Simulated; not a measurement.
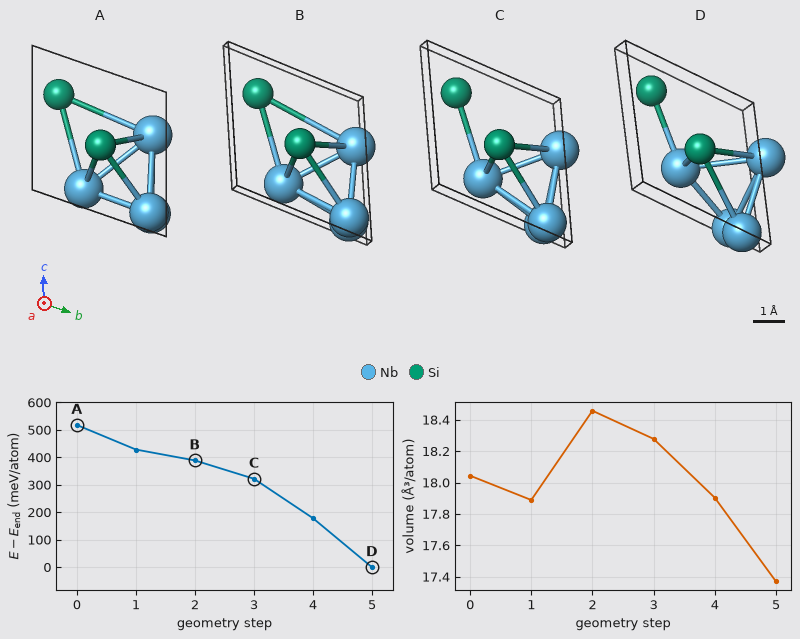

Frames of a relaxation of crystalline Nb$_{2}$Si (built on the cubic Laves (C15)_227 type) (coarse preliminary run), marked on the history of the run. Style: ball-and-stick. Shown: the cell of the calculation, reduced to other axes, along the a axis. Lengths and directions refer to the drawn axes.

All numbers below come from an electronic-structure code, DFT PBE, scalar-relativistic, plane waves, PAW. (plane-wave cutoff 420 eV; k-point mesh 6 × 6 × 6; occupations gaussian; smearing width 0.1 eV; no spin polarisation; cell and atoms relaxed; force threshold 0.015 eV/Å; at most 120 steps)

### What happens along the run?

The run was cut off at its time limit before the relaxation converged, so the last structure is only a point on the way. Over 5 geometry steps the energy falls by 518 meV per atom. Largest force component: 2.2 eV/Å at the start, 1.5 eV/Å at the end. The pressure goes from 3.28 to −2.07 GPa. The largest move relative to the cell is that of a Nb atom, 0.84 Å roughly along [1 2 0]. Largest moves by element: Nb 0.84 Å, Si 0.25 Å. Cell: a 5.228 → 5.298 Å (+1.3 %), b 5.268 → 5.182 Å (−1.6 %), c 5.360 → 5.205 Å (−2.9 %), α 91.9° → 103.9°, β 118.3° → 114.2°, γ 118.0° → 113.8°. Volume −3.7 %. Near-neighbour distances that change, for instance: Nb–Nb 4.677 → 3.069 Å, Nb–Nb 4.504 → 3.100 Å, Nb–Si 3.342 → 4.350 Å, Nb–Si 3.569 → 2.885 Å. The space group stays P1 (No. 1). The run took 5.3 min on 1 thread of Arm Neoverse V2, on a shared host, peak memory 0.56 GiB. From step 0 to 2: a Nb atom moves most (0.28 Å), volume +2.3 %, energy −129 meV per atom. From step 2 to 3: a Nb atom moves most (0.20 Å), volume −1.0 %, energy −66.7 meV per atom. From step 3 to 5: Nb atoms move most (0.40 Å), volume −5.0 %, energy −322 meV per atom.

```json
{"step": "0", "E − E(0), meV/atom": "0.00", "largest force component, eV/Å": "2.1602", "pressure, GPa": "3.28", "volume, Å³/atom": "18.044"}
{"step": "1", "E − E(0), meV/atom": "-89.44", "largest force component, eV/Å": "0.5763", "pressure, GPa": "2.28", "volume, Å³/atom": "17.889"}
{"step": "2", "E − E(0), meV/atom": "-129.19", "largest force component, eV/Å": "0.4074", "pressure, GPa": "-2.87", "volume, Å³/atom": "18.458"}
{"step": "3", "E − E(0), meV/atom": "-195.86", "largest force component, eV/Å": "0.9027", "pressure, GPa": "-3.12", "volume, Å³/atom": "18.279"}
{"step": "4", "E − E(0), meV/atom": "-339.49", "largest force component, eV/Å": "1.2783", "pressure, GPa": "-3.42", "volume, Å³/atom": "17.904"}
{"step": "5", "E − E(0), meV/atom": "-518.11", "largest force component, eV/Å": "1.4735", "pressure, GPa": "-2.07", "volume, Å³/atom": "17.370"}
```
